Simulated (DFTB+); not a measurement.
# Energy and gradient calculation, with input and output: C3H8P

- system: C3H8P, multiplicity 2
- method: DFTB3, U-SCC, dispersion D3(BJ) (DFTB+ 25.1)

The geometry comes from this level: GFN2-xTB.

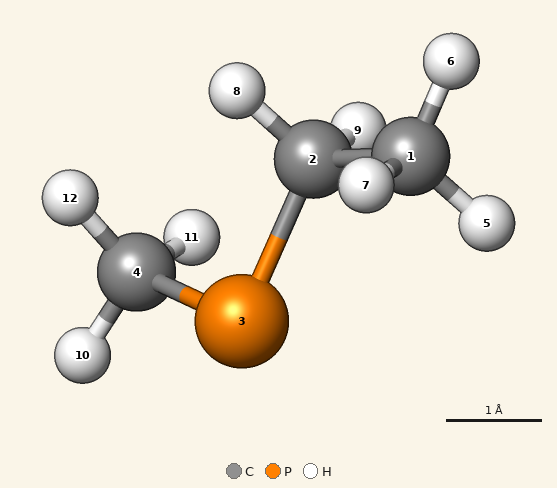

Figure 1. The input geometry (ball-and-stick view, seen at a tilt; atoms are numbered from 1 in the order of the input). Bond lengths as drawn: C–C 1.52 Å, C–H 1.09 to 1.10 Å and C–P 1.86 to 1.88 Å.

## Input (dftb_in.hsd)
```
# DFTB3 energy and gradient
Geometry = xyzFormat {
  <<< "geo.xyz"
}
Hamiltonian = DFTB {
  SCC = Yes
  SlaterKosterFiles = Type2FileNames {
    Prefix = "slakos/"
    Separator = ""
    Suffix = ".spl"
    LowerCaseTypeName = Yes
  }
  MaxAngularMomentum {
    C = "p"
    P = "d"
    H = "s"
  }
  ThirdOrderFull = Yes
  HubbardDerivs {
    C = -0.1492
    P = -0.14
    H = -0.1857
  }
  HCorrection = Damping {
    Exponent = 4.0
  }
  SCCTolerance = 1e-08
  MaxSCCIterations = 300
  Filling = Fermi {
    Temperature [Kelvin] = 300
  }
  SpinPolarisation = Colinear {
    UnpairedElectrons = 1
  }
  SpinConstants {
    ShellResolvedSpin = No
    C = -0.023
    P = -0.015
    H = -0.072
  }
  Dispersion = DftD3 {
    Damping = BeckeJohnson {
      a1 = 0.5719
      a2 = 3.6017
    }
    s6 = 1.0
    s8 = 0.5883
  }
}
Analysis {
  PrintForces = Yes
}
Options {
  WriteResultsTag = Yes
}
ParserOptions {
  ParserVersion = 14
}
```

## File geo.xyz
```
12

C     -0.241090     1.983280     0.007300
C     -0.223710     0.490720     0.281300
P      0.671220    -0.458820    -1.069390
C      0.408570    -2.117000    -0.266420
H     -0.741020     2.179110    -0.939390
H     -0.759670     2.527450     0.803650
H      0.778460     2.356080    -0.070990
H      0.271850     0.294660     1.242800
H     -1.253460     0.114170     0.359840
H      0.868900    -2.868310    -0.906760
H     -0.656820    -2.343510    -0.163430
H      0.876780    -2.157840     0.721490
```

Hardware: 1 thread of Intel Xeon (Granite Rapids), 64 GiB of memory available, shared host.

Launched with:
```bash
dftb+ > dftb.out
```

## Log
```
|  DFTB+ development version (commit: a23bfb2)

Reading input file 'dftb_in.hsd'
Parser version: 14

--------------------------------------------------------------------------------
Reading SK-files:
./slakos/cc.spl
./slakos/cp.spl
./slakos/ch.spl
./slakos/pp.spl
./slakos/ph.spl
./slakos/hh.spl
Done.

Processed input in HSD format written to 'dftb_pin.hsd'

Starting initialization...
--------------------------------------------------------------------------------
OpenMP threads:              1
Chosen random seed:          494145937
Current stacksize:           unlimited
Mode:                        Static calculation
Self consistent charges:     Yes
SCC-tolerance:                 0.100000E-07
Max. scc iterations:                    300
Shell resolved Hubbard:      No
Spin polarisation:           Yes
Nr. of up electrons:            13.000000
Nr. of down electrons:          12.000000
Periodic boundaries:         No
Electronic solver:           Relatively robust
Mixer:                       Broyden mixer
Mixing parameter:                  0.200000
Nr. of chrg. vec. in memory:            300
Max. SCC-cycles:                        300
Electronic temperature:              0.950045E-03 H      0.258520E-01 eV
Initial charges:             Set automatically (system chrg:   0.000E+00)
Included shells:             C:  s, p
                             P:  s, p, d
                             H:  s
s-dftd3 library version:     1.0.0
-> damping function:         rational damping
Spin coupling constants:     C   1(s)-1(s):  -0.230000E-01
                             C   1(s)-2(p):  -0.230000E-01
                             C   2(p)-1(s):  -0.230000E-01
                             C   2(p)-2(p):  -0.230000E-01
                             P   1(s)-1(s):  -0.150000E-01
                             P   1(s)-2(p):  -0.150000E-01
                             P   1(s)-3(d):  -0.150000E-01
                             P   2(p)-1(s):  -0.150000E-01
                             P   2(p)-2(p):  -0.150000E-01
                             P   2(p)-3(d):  -0.150000E-01
                             P   3(d)-1(s):  -0.150000E-01
                             P   3(d)-2(p):  -0.150000E-01
                             P   3(d)-3(d):  -0.150000E-01
                             H   1(s)-1(s):  -0.720000E-01
Full 3rd order correction    Yes
Damped SCC                   Yes
Damped species(s):           H
Extra options:
                             Mulliken analysis
                             Force calculation
Force type                   original

--------------------------------------------------------------------------------

***  Geometry step: 0

 iSCC Total electronic   Diff electronic      SCC error
    1   -0.10030917E+02    0.00000000E+00    0.53175643E+00
    2   -0.10032071E+02   -0.10030917E+02    0.77146655E-01
    3   -0.10032346E+02   -0.11543292E-02    0.54804260E-01
    4   -0.10032505E+02   -0.27502288E-03    0.22165994E-01
    5   -0.10032527E+02   -0.15859928E-03    0.48641107E-02
    6   -0.10032527E+02   -0.21899398E-04    0.27785528E-02
    7   -0.10032528E+02   -0.31807870E-06    0.85232372E-03
    8   -0.10032528E+02   -0.94394376E-06    0.24309523E-03
    9   -0.10032528E+02   -0.71955313E-07    0.10554262E-03
   10   -0.10032528E+02   -0.88165368E-08    0.21289091E-04
   11   -0.10032528E+02   -0.22402311E-08    0.33908368E-05
   12   -0.10032528E+02   -0.89052321E-10    0.22817604E-05
   13   -0.10032528E+02   -0.15170087E-11    0.52277084E-06
   14   -0.10032528E+02   -0.92903463E-12    0.87800066E-07
   15   -0.10032528E+02   -0.39079850E-13    0.13510346E-07
   16   -0.10032528E+02   -0.17763568E-14    0.92575576E-08

Total Energy:                       -9.9442089362 H         -270.5957 eV
Extrapolated to 0K:                 -9.9442089362 H         -270.5957 eV
Total Mermin free energy:           -9.9442089362 H         -270.5957 eV
Force related energy:               -9.9442089362 H         -270.5957 eV

--------------------------------------------------------------------------------
--------------------------------------------------------------------------------
SCC                                    +       0.01 ( 81.5%)       0.01 ( 85.7%)
--------------------------------------------------------------------------------
Missing                                +       0.00 ( 18.5%)       0.00 ( 14.3%)
Total                                  =       0.01 (100.0%)       0.01 (100.0%)
--------------------------------------------------------------------------------
```

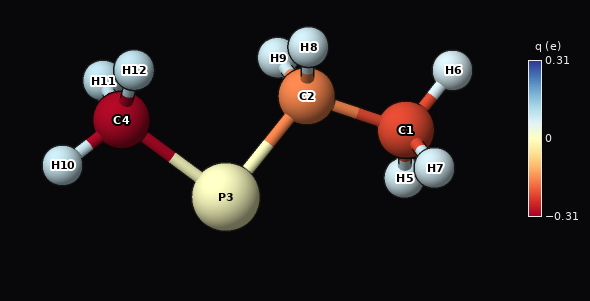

Figure 2. Mulliken charges, as the colour of each atom (ball-and-stick view, seen at a tilt; atoms are numbered from 1 in the order of the input). By element: C −0.30 to −0.16, P 0.00 and H +0.07 to +0.10 e.

## Summary

```json
{"quantity": "outcome", "value": "converged"}
{"quantity": "total energy", "value": "−9.944209 hartree"}
{"quantity": "dispersion energy", "value": "−0.009519 hartree"}
{"quantity": "basis functions", "value": "29"}
{"quantity": "largest force", "value": "0.750 eV/Å"}
{"quantity": "dipole moment", "value": "0.63 D"}
{"quantity": "peak memory", "value": "0.068 GiB"}
```

The record of the run, not the program, notes: third-order terms on a second-order parameter set.

Cost: the DFTB+ run behind this (12 atoms in its input) needed 0.06 s (wall time) on one thread of Intel Xeon 6975P-C (Granite Rapids). The machine was shared with other jobs.
